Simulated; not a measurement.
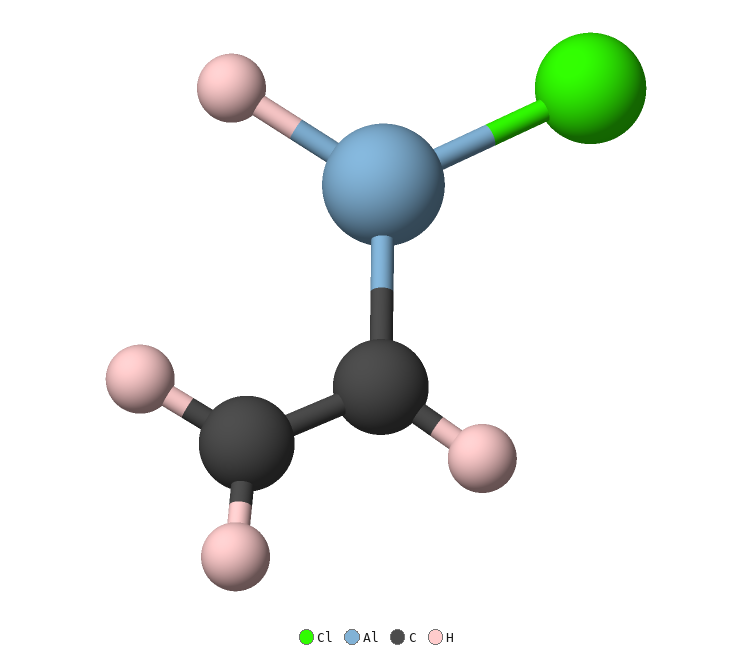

The geometry was computed by an optimisation with PBE0-D4/def2-TZVP. No frequency run is at hand to confirm it as a minimum. Level of theory: RKS PBE0-D4/def2-TZVPP.

Estimate the dispersion correction.

Answer. −12.7 kJ/mol.

Give the HOMO energy (Kohn–Sham orbital) at this level.

Answer. −8.28 eV.

Estimate the LUMO energy (Kohn–Sham orbital).

Answer. −1.61 eV.

Time and hardware: the PBE0-D4/def2-TZVPP run behind this (8 atoms in its input) took 2.6 s of wall time on 2 threads of Arm Neoverse V2. The host was shared with other jobs. The program was a development build.
